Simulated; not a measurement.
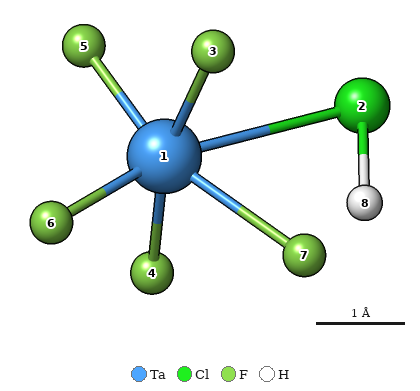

**Figure 1.** The starting structure (ball-and-stick view, seen at a tilt; atoms are numbered from 1 in the order of the input). Sticks mark near contacts.

**TaHClF₅: molecular dynamics (part 1 of 4)**

System: TaHClF₅.
Method: RKS BHLYP/def2-SVP.

It belongs to a series of runs on one base structure; here: dynamics from the highest image of the converged band. Figures and captions count atoms from 1; the log counts them from 0 in places.

## Input file
```yaml
crystal:
  periodic: [false, false, false]
  atoms:
    - { symbol: Ta, position_ang: [-0.079134, -0.224483, 0.12738] }
    - { symbol: Cl, position_ang: [2.44463, 0.336393, 0.389872] }
    - { symbol: F, position_ang: [-0.165662, 0.075041, 1.968088] }
    - { symbol: F, position_ang: [0.376377, -0.733801, -1.60979] }
    - { symbol: F, position_ang: [-0.507933, 1.504815, -0.329642] }
    - { symbol: F, position_ang: [-1.694007, -1.107093, 0.084421] }
    - { symbol: F, position_ang: [1.092631, -1.838362, 0.669521] }
    - { symbol: H, position_ang: [2.028697, -1.115911, 0.65275] }
basis:
  gaussian: { orbitals: def2-SVP }
hamiltonian:
  xc: { name: BHLYP }
md:
  timestep: 0.5
  n_steps: 200
  ensemble: nve
  temperature: 300.0
  initial_velocities: maxwell_boltzmann
  seed: 4108
```

Machine: 4 threads of Arm Neoverse V1, 24 GiB of memory available, shared host.

Launch command:
```bash
dft run input.yaml --threads 4 --pin off --max-ram 5120MiB --backend cpu --events-out ev --progress --plain --runs-dir out
```

## What the program printed
```
Engine: dft, aarch64-unknown-linux-gnu
Functional definition: BHLYP
  parameter a = 0.5
  exchange = (1 - a)*b88_x + a*exact_x
  correlation = lyp_c
1268 factors; integrals over basis functions are off by at most 3.0e-4 eV
mean field evaluation 1: about -27651.7658 eV, gradient 7.1e1 eV
mean field evaluation 2: about -27633.3319 eV, gradient 1.3e2 eV
mean field evaluation 4: about -27660.5471 eV, gradient 3.7e0 eV
mean field evaluation 8: about -27660.7262 eV, gradient 1.3e-1 eV
mean field evaluation 16: about -27660.7262 eV, gradient 6.8e-5 eV
mean field -27660.72623568 eV, -1016.5129400477 hartree, gradient 1.1e-5 eV, S^2 0.000000; 0 other end points of the search recorded, 0 dependent functions left out
the calculation of the forces begins
reference -27660.72644424 eV, -1016.5129477119 hartree; 38, 38 occupied and 87, 87 virtual orbitals, 1268 factors
md step     0: t =     0.00 fs  T =   300.0 K  F+E_penalty+E_count = -27660.72623568 eV  E_kin = 0.232668 eV  conserved = -27660.49356769 eV  (31 SCF iters)
these checks for a lower state are left out or cut short: starts, cluster_reference, orbital_swaps, neighbouring_geometries, increment
1268 factors; integrals over basis functions are off by at most 2.9e-4 eV
mean field -27660.72530210 eV, -1016.5129057391 hartree, gradient 2.7e-5 eV, S^2 0.000000; 0 other end points of the search recorded, 0 dependent functions left out
the calculation of the forces begins
reference -27660.72551066 eV, -1016.5129134037 hartree; 38, 38 occupied and 87, 87 virtual orbitals, 1268 factors
md step     1: t =     0.50 fs  T =   298.8 K  F+E_penalty+E_count = -27660.72530210 eV  E_kin = 0.231736 eV  conserved = -27660.49356622 eV  (37 SCF iters)
[... from here on the SCF iterations and repeated set-up lines of each step are left out, up to the last step ...]
md step     2: t =     1.00 fs  T =   295.4 K  F+E_penalty+E_count = -27660.72264302 eV  E_kin = 0.229083 eV  conserved = -27660.49356023 eV  (37 SCF iters)
md step     3: t =     1.50 fs  T =   289.9 K  F+E_penalty+E_count = -27660.71835769 eV  E_kin = 0.224808 eV  conserved = -27660.49354995 eV  (36 SCF iters)
md step     4: t =     2.00 fs  T =   282.5 K  F+E_penalty+E_count = -27660.71261280 eV  E_kin = 0.219077 eV  conserved = -27660.49353540 eV  (37 SCF iters)
md step     5: t =     2.50 fs  T =   273.5 K  F+E_penalty+E_count = -27660.70563617 eV  E_kin = 0.212118 eV  conserved = -27660.49351834 eV  (36 SCF iters)
md step     6: t =     3.00 fs  T =   263.3 K  F+E_penalty+E_count = -27660.69770157 eV  E_kin = 0.204202 eV  conserved = -27660.49349924 eV  (37 SCF iters)
md step     7: t =     3.50 fs  T =   252.3 K  F+E_penalty+E_count = -27660.68911506 eV  E_kin = 0.195636 eV  conserved = -27660.49347927 eV  (37 SCF iters)
md step     8: t =     4.00 fs  T =   240.8 K  F+E_penalty+E_count = -27660.68019651 eV  E_kin = 0.186737 eV  conserved = -27660.49345955 eV  (37 SCF iters)
md step     9: t =     4.50 fs  T =   229.3 K  F+E_penalty+E_count = -27660.67126075 eV  E_kin = 0.177819 eV  conserved = -27660.49344138 eV  (37 SCF iters)
md step    10: t =     5.00 fs  T =   218.1 K  F+E_penalty+E_count = -27660.66259860 eV  E_kin = 0.169173 eV  conserved = -27660.49342568 eV  (37 SCF iters)
md step    11: t =     5.50 fs  T =   207.7 K  F+E_penalty+E_count = -27660.65446078 eV  E_kin = 0.161047 eV  conserved = -27660.49341332 eV  (37 SCF iters)
md step    12: t =     6.00 fs  T =   198.1 K  F+E_penalty+E_count = -27660.64704493 eV  E_kin = 0.153640 eV  conserved = -27660.49340476 eV  (36 SCF iters)
md step    13: t =     6.50 fs  T =   189.7 K  F+E_penalty+E_count = -27660.64048840 eV  E_kin = 0.147088 eV  conserved = -27660.49340007 eV  (36 SCF iters)
md step    14: t =     7.00 fs  T =   182.4 K  F+E_penalty+E_count = -27660.63486694 eV  E_kin = 0.141468 eV  conserved = -27660.49339892 eV  (36 SCF iters)
md step    15: t =     7.50 fs  T =   176.4 K  F+E_penalty+E_count = -27660.63019998 eV  E_kin = 0.136799 eV  conserved = -27660.49340055 eV  (37 SCF iters)
md step    16: t =     8.00 fs  T =   171.6 K  F+E_penalty+E_count = -27660.62646196 eV  E_kin = 0.133058 eV  conserved = -27660.49340393 eV  (36 SCF iters)
md step    17: t =     8.50 fs  T =   167.9 K  F+E_penalty+E_count = -27660.62359813 eV  E_kin = 0.130191 eV  conserved = -27660.49340755 eV  (32 SCF iters)
md step    18: t =     9.00 fs  T =   165.2 K  F+E_penalty+E_count = -27660.62154540 eV  E_kin = 0.128134 eV  conserved = -27660.49341113 eV  (37 SCF iters)
md step    19: t =     9.50 fs  T =   163.5 K  F+E_penalty+E_count = -27660.62024919 eV  E_kin = 0.126837 eV  conserved = -27660.49341203 eV  (36 SCF iters)
md step    20: t =    10.00 fs  T =   162.8 K  F+E_penalty+E_count = -27660.61968765 eV  E_kin = 0.126278 eV  conserved = -27660.49340990 eV  (37 SCF iters)
md step    21: t =    10.50 fs  T =   163.1 K  F+E_penalty+E_count = -27660.61988559 eV  E_kin = 0.126482 eV  conserved = -27660.49340355 eV  (36 SCF iters)
md step    22: t =    11.00 fs  T =   164.4 K  F+E_penalty+E_count = -27660.62092930 eV  E_kin = 0.127537 eV  conserved = -27660.49339262 eV  (36 SCF iters)
md step    23: t =    11.50 fs  T =   167.1 K  F+E_penalty+E_count = -27660.62297420 eV  E_kin = 0.129597 eV  conserved = -27660.49337709 eV  (36 SCF iters)
md step    24: t =    12.00 fs  T =   171.3 K  F+E_penalty+E_count = -27660.62624711 eV  E_kin = 0.132890 eV  conserved = -27660.49335731 eV  (36 SCF iters)
md step    25: t =    12.50 fs  T =   177.6 K  F+E_penalty+E_count = -27660.63104155 eV  E_kin = 0.137707 eV  conserved = -27660.49333429 eV  (35 SCF iters)
md step    26: t =    13.00 fs  T =   186.2 K  F+E_penalty+E_count = -27660.63770400 eV  E_kin = 0.144394 eV  conserved = -27660.49330985 eV  (36 SCF iters)
md step    27: t =    13.50 fs  T =   197.7 K  F+E_penalty+E_count = -27660.64660841 eV  E_kin = 0.153321 eV  conserved = -27660.49328709 eV  (35 SCF iters)
md step    28: t =    14.00 fs  T =   212.5 K  F+E_penalty+E_count = -27660.65811340 eV  E_kin = 0.164843 eV  conserved = -27660.49327047 eV  (35 SCF iters)
md step    29: t =    14.50 fs  T =   231.1 K  F+E_penalty+E_count = -27660.67249687 eV  E_kin = 0.179230 eV  conserved = -27660.49326693 eV  (36 SCF iters)
md step    30: t =    15.00 fs  T =   253.5 K  F+E_penalty+E_count = -27660.68985891 eV  E_kin = 0.196573 eV  conserved = -27660.49328603 eV  (35 SCF iters)
md step    31: t =    15.50 fs  T =   279.3 K  F+E_penalty+E_count = -27660.70998853 eV  E_kin = 0.216649 eV  conserved = -27660.49333943 eV  (36 SCF iters)
md step    32: t =    16.00 fs  T =   307.9 K  F+E_penalty+E_count = -27660.73220084 eV  E_kin = 0.238761 eV  conserved = -27660.49344006 eV  (35 SCF iters)
md step    33: t =    16.50 fs  T =   337.3 K  F+E_penalty+E_count = -27660.75516905 eV  E_kin = 0.261573 eV  conserved = -27660.49359594 eV  (35 SCF iters)
md step    34: t =    17.00 fs  T =   364.9 K  F+E_penalty+E_count = -27660.77682765 eV  E_kin = 0.283025 eV  conserved = -27660.49380310 eV  (35 SCF iters)
md step    35: t =    17.50 fs  T =   387.4 K  F+E_penalty+E_count = -27660.79446907 eV  E_kin = 0.300436 eV  conserved = -27660.49403324 eV  (30 SCF iters)
md step    36: t =    18.00 fs  T =   401.0 K  F+E_penalty+E_count = -27660.80520290 eV  E_kin = 0.310979 eV  conserved = -27660.49422356 eV  (35 SCF iters)
md step    37: t =    18.50 fs  T =   403.1 K  F+E_penalty+E_count = -27660.80690148 eV  E_kin = 0.312620 eV  conserved = -27660.49428161 eV  (34 SCF iters)
md step    38: t =    19.00 fs  T =   393.8 K  F+E_penalty+E_count = -27660.79953183 eV  E_kin = 0.305412 eV  conserved = -27660.49412001 eV  (34 SCF iters)
md step    39: t =    19.50 fs  T =   377.3 K  F+E_penalty+E_count = -27660.78633651 eV  E_kin = 0.292613 eV  conserved = -27660.49372349 eV  (34 SCF iters)
md step    40: t =    20.00 fs  T =   361.9 K  F+E_penalty+E_count = -27660.77389105 eV  E_kin = 0.280679 eV  conserved = -27660.49321178 eV  (34 SCF iters)
md step    41: t =    20.50 fs  T =   357.6 K  F+E_penalty+E_count = -27660.77019354 eV  E_kin = 0.277368 eV  conserved = -27660.49282583 eV  (34 SCF iters)
md step    42: t =    21.00 fs  T =   371.7 K  F+E_penalty+E_count = -27660.78109090 eV  E_kin = 0.288295 eV  conserved = -27660.49279586 eV  (34 SCF iters)
md step    43: t =    21.50 fs  T =   404.6 K  F+E_penalty+E_count = -27660.80696834 eV  E_kin = 0.313794 eV  conserved = -27660.49317408 eV  (34 SCF iters)
md step    44: t =    22.00 fs  T =   449.0 K  F+E_penalty+E_count = -27660.84204915 eV  E_kin = 0.348261 eV  conserved = -27660.49378769 eV  (34 SCF iters)
md step    45: t =    22.50 fs  T =   493.3 K  F+E_penalty+E_count = -27660.87694692 eV  E_kin = 0.382585 eV  conserved = -27660.49436151 eV  (34 SCF iters)
md step    46: t =    23.00 fs  T =   526.1 K  F+E_penalty+E_count = -27660.90274782 eV  E_kin = 0.408059 eV  conserved = -27660.49468877 eV  (34 SCF iters)
md step    47: t =    23.50 fs  T =   540.9 K  F+E_penalty+E_count = -27660.91417450 eV  E_kin = 0.419463 eV  conserved = -27660.49471117 eV  (34 SCF iters)
md step    48: t =    24.00 fs  T =   536.5 K  F+E_penalty+E_count = -27660.91059762 eV  E_kin = 0.416108 eV  conserved = -27660.49448980 eV  (34 SCF iters)
md step    49: t =    24.50 fs  T =   517.2 K  F+E_penalty+E_count = -27660.89522702 eV  E_kin = 0.401093 eV  conserved = -27660.49413369 eV  (34 SCF iters)
md step    50: t =    25.00 fs  T =   489.6 K  F+E_penalty+E_count = -27660.87349542 eV  E_kin = 0.379750 eV  conserved = -27660.49374559 eV  (34 SCF iters)
md step    51: t =    25.50 fs  T =   461.7 K  F+E_penalty+E_count = -27660.85146549 eV  E_kin = 0.358067 eV  conserved = -27660.49339891 eV  (34 SCF iters)
md step    52: t =    26.00 fs  T =   440.3 K  F+E_penalty+E_count = -27660.83463790 eV  E_kin = 0.341499 eV  conserved = -27660.49313862 eV  (34 SCF iters)
md step    53: t =    26.50 fs  T =   430.9 K  F+E_penalty+E_count = -27660.82718834 eV  E_kin = 0.334198 eV  conserved = -27660.49299039 eV  (30 SCF iters)
md step    54: t =    27.00 fs  T =   436.5 K  F+E_penalty+E_count = -27660.83151492 eV  E_kin = 0.338545 eV  conserved = -27660.49296981 eV  (34 SCF iters)
md step    55: t =    27.50 fs  T =   457.6 K  F+E_penalty+E_count = -27660.84796575 eV  E_kin = 0.354878 eV  conserved = -27660.49308749 eV  (34 SCF iters)
md step    56: t =    28.00 fs  T =   491.7 K  F+E_penalty+E_count = -27660.87469208 eV  E_kin = 0.381329 eV  conserved = -27660.49336292 eV  (34 SCF iters)
md step    57: t =    28.50 fs  T =   533.6 K  F+E_penalty+E_count = -27660.90756146 eV  E_kin = 0.413807 eV  conserved = -27660.49375470 eV  (34 SCF iters)
md step    58: t =    29.00 fs  T =   575.4 K  F+E_penalty+E_count = -27660.94049764 eV  E_kin = 0.446263 eV  conserved = -27660.49423489 eV  (34 SCF iters)
md step    59: t =    29.50 fs  T =   607.9 K  F+E_penalty+E_count = -27660.96619294 eV  E_kin = 0.471485 eV  conserved = -27660.49470810 eV  (33 SCF iters)
md step    60: t =    30.00 fs  T =   622.4 K  F+E_penalty+E_count = -27660.97769718 eV  E_kin = 0.482680 eV  conserved = -27660.49501692 eV  (33 SCF iters)
md step    61: t =    30.50 fs  T =   613.6 K  F+E_penalty+E_count = -27660.97085899 eV  E_kin = 0.475882 eV  conserved = -27660.49497652 eV  (33 SCF iters)
md step    62: t =    31.00 fs  T =   583.5 K  F+E_penalty+E_count = -27660.94704323 eV  E_kin = 0.452567 eV  conserved = -27660.49447600 eV  (33 SCF iters)
md step    63: t =    31.50 fs  T =   542.7 K  F+E_penalty+E_count = -27660.91455778 eV  E_kin = 0.420934 eV  conserved = -27660.49362330 eV  (34 SCF iters)
md step    64: t =    32.00 fs  T =   508.0 K  F+E_penalty+E_count = -27660.88675388 eV  E_kin = 0.393956 eV  conserved = -27660.49279782 eV  (35 SCF iters)
md step    65: t =    32.50 fs  T =   494.8 K  F+E_penalty+E_count = -27660.87624053 eV  E_kin = 0.383774 eV  conserved = -27660.49246625 eV  (34 SCF iters)
md step    66: t =    33.00 fs  T =   509.6 K  F+E_penalty+E_count = -27660.88803441 eV  E_kin = 0.395201 eV  conserved = -27660.49283316 eV  (34 SCF iters)
md step    67: t =    33.50 fs  T =   545.3 K  F+E_penalty+E_count = -27660.91659652 eV  E_kin = 0.422930 eV  conserved = -27660.49366648 eV  (34 SCF iters)
md step    68: t =    34.00 fs  T =   586.3 K  F+E_penalty+E_count = -27660.94918294 eV  E_kin = 0.454687 eV  conserved = -27660.49449559 eV  (34 SCF iters)
md step    69: t =    34.50 fs  T =   616.1 K  F+E_penalty+E_count = -27660.97276768 eV  E_kin = 0.477811 eV  conserved = -27660.49495715 eV  (34 SCF iters)
md step    70: t =    35.00 fs  T =   624.9 K  F+E_penalty+E_count = -27660.97961468 eV  E_kin = 0.484653 eV  conserved = -27660.49496218 eV  (33 SCF iters)
md step    71: t =    35.50 fs  T =   611.5 K  F+E_penalty+E_count = -27660.96891896 eV  E_kin = 0.474289 eV  conserved = -27660.49462989 eV  (30 SCF iters)
md step    72: t =    36.00 fs  T =   581.7 K  F+E_penalty+E_count = -27660.94525139 eV  E_kin = 0.451108 eV  conserved = -27660.49414375 eV  (34 SCF iters)
md step    73: t =    36.50 fs  T =   544.4 K  F+E_penalty+E_count = -27660.91583913 eV  E_kin = 0.422182 eV  conserved = -27660.49365742 eV  (34 SCF iters)
md step    74: t =    37.00 fs  T =   509.2 K  F+E_penalty+E_count = -27660.88816509 eV  E_kin = 0.394901 eV  conserved = -27660.49326401 eV  (34 SCF iters)
md step    75: t =    37.50 fs  T =   484.0 K  F+E_penalty+E_count = -27660.86841317 eV  E_kin = 0.375405 eV  conserved = -27660.49300824 eV  (34 SCF iters)
md step    76: t =    38.00 fs  T =   474.2 K  F+E_penalty+E_count = -27660.86066032 eV  E_kin = 0.367754 eV  conserved = -27660.49290680 eV  (34 SCF iters)
md step    77: t =    38.50 fs  T =   481.7 K  F+E_penalty+E_count = -27660.86653611 eV  E_kin = 0.373571 eV  conserved = -27660.49296470 eV  (34 SCF iters)
md step    78: t =    39.00 fs  T =   505.4 K  F+E_penalty+E_count = -27660.88511445 eV  E_kin = 0.391933 eV  conserved = -27660.49318134 eV  (34 SCF iters)
md step    79: t =    39.50 fs  T =   540.8 K  F+E_penalty+E_count = -27660.91294241 eV  E_kin = 0.419395 eV  conserved = -27660.49354758 eV  (34 SCF iters)
md step    80: t =    40.00 fs  T =   580.5 K  F+E_penalty+E_count = -27660.94426231 eV  E_kin = 0.450232 eV  conserved = -27660.49403056 eV  (34 SCF iters)
md step    81: t =    40.50 fs  T =   615.2 K  F+E_penalty+E_count = -27660.97164327 eV  E_kin = 0.477091 eV  conserved = -27660.49455208 eV  (33 SCF iters)
md step    82: t =    41.00 fs  T =   634.8 K  F+E_penalty+E_count = -27660.98732993 eV  E_kin = 0.492361 eV  conserved = -27660.49496938 eV  (33 SCF iters)
md step    83: t =    41.50 fs  T =   632.4 K  F+E_penalty+E_count = -27660.98552928 eV  E_kin = 0.490441 eV  conserved = -27660.49508850 eV  (33 SCF iters)
md step    84: t =    42.00 fs  T =   606.8 K  F+E_penalty+E_count = -27660.96534637 eV  E_kin = 0.470605 eV  conserved = -27660.49474169 eV  (33 SCF iters)
md step    85: t =    42.50 fs  T =   566.2 K  F+E_penalty+E_count = -27660.93309573 eV  E_kin = 0.439156 eV  conserved = -27660.49393968 eV  (33 SCF iters)
md step    86: t =    43.00 fs  T =   527.1 K  F+E_penalty+E_count = -27660.90178372 eV  E_kin = 0.408793 eV  conserved = -27660.49299086 eV  (34 SCF iters)
md step    87: t =    43.50 fs  T =   507.8 K  F+E_penalty+E_count = -27660.88621440 eV  E_kin = 0.393808 eV  conserved = -27660.49240635 eV  (34 SCF iters)
md step    88: t =    44.00 fs  T =   519.4 K  F+E_penalty+E_count = -27660.89534738 eV  E_kin = 0.402798 eV  conserved = -27660.49254952 eV  (34 SCF iters)
md step    89: t =    44.50 fs  T =   559.2 K  F+E_penalty+E_count = -27660.92699507 eV  E_kin = 0.433666 eV  conserved = -27660.49332867 eV  (30 SCF iters)
md step    90: t =    45.00 fs  T =   612.3 K  F+E_penalty+E_count = -27660.96915338 eV  E_kin = 0.474876 eV  conserved = -27660.49427780 eV  (34 SCF iters)
md step    91: t =    45.50 fs  T =   660.1 K  F+E_penalty+E_count = -27661.00684714 eV  E_kin = 0.511917 eV  conserved = -27660.49493020 eV  (33 SCF iters)
md step    92: t =    46.00 fs  T =   688.7 K  F+E_penalty+E_count = -27661.02921703 eV  E_kin = 0.534125 eV  conserved = -27660.49509181 eV  (33 SCF iters)
md step    93: t =    46.50 fs  T =   693.6 K  F+E_penalty+E_count = -27661.03276889 eV  E_kin = 0.537932 eV  conserved = -27660.49483727 eV  (33 SCF iters)
md step    94: t =    47.00 fs  T =   678.5 K  F+E_penalty+E_count = -27661.02057384 eV  E_kin = 0.526215 eV  conserved = -27660.49435904 eV  (34 SCF iters)
md step    95: t =    47.50 fs  T =   652.0 K  F+E_penalty+E_count = -27660.99949691 eV  E_kin = 0.505659 eV  conserved = -27660.49383747 eV  (34 SCF iters)
md step    96: t =    48.00 fs  T =   624.1 K  F+E_penalty+E_count = -27660.97740619 eV  E_kin = 0.484015 eV  conserved = -27660.49339111 eV  (34 SCF iters)
md step    97: t =    48.50 fs  T =   603.6 K  F+E_penalty+E_count = -27660.96122856 eV  E_kin = 0.468149 eV  conserved = -27660.49307919 eV  (35 SCF iters)
md step    98: t =    49.00 fs  T =   596.9 K  F+E_penalty+E_count = -27660.95589288 eV  E_kin = 0.462969 eV  conserved = -27660.49292437 eV  (34 SCF iters)
md step    99: t =    49.50 fs  T =   607.2 K  F+E_penalty+E_count = -27660.96387127 eV  E_kin = 0.470939 eV  conserved = -27660.49293243 eV  (34 SCF iters)
md step   100: t =    50.00 fs  T =   634.3 K  F+E_penalty+E_count = -27660.98503255 eV  E_kin = 0.491930 eV  conserved = -27660.49310286 eV  (35 SCF iters)
md step   101: t =    50.50 fs  T =   674.6 K  F+E_penalty+E_count = -27661.01665126 eV  E_kin = 0.523223 eV  conserved = -27660.49342838 eV  (35 SCF iters)
md step   102: t =    51.00 fs  T =   721.7 K  F+E_penalty+E_count = -27661.05357768 eV  E_kin = 0.559694 eV  conserved = -27660.49388383 eV  (34 SCF iters)
md step   103: t =    51.50 fs  T =   766.3 K  F+E_penalty+E_count = -27661.08873429 eV  E_kin = 0.594328 eV  conserved = -27660.49440617 eV  (35 SCF iters)
md step   104: t =    52.00 fs  T =   798.6 K  F+E_penalty+E_count = -27661.11422510 eV  E_kin = 0.619352 eV  conserved = -27660.49487289 eV  (33 SCF iters)
md step   105: t =    52.50 fs  T =   810.0 K  F+E_penalty+E_count = -27661.12332834 eV  E_kin = 0.628226 eV  conserved = -27660.49510281 eV  (33 SCF iters)
md step   106: t =    53.00 fs  T =   797.3 K  F+E_penalty+E_count = -27661.11328056 eV  E_kin = 0.618369 eV  conserved = -27660.49491162 eV  (33 SCF iters)
md step   107: t =    53.50 fs  T =   765.5 K  F+E_penalty+E_count = -27661.08791405 eV  E_kin = 0.593671 eV  conserved = -27660.49424332 eV  (30 SCF iters)
```

Timing: the BHLYP/def2-SVP dynamics run behind this (8 atoms in its input) needed 9.5 min of wall time on 4 threads of Arm Neoverse V1. The machine was shared, and the program was a development build.
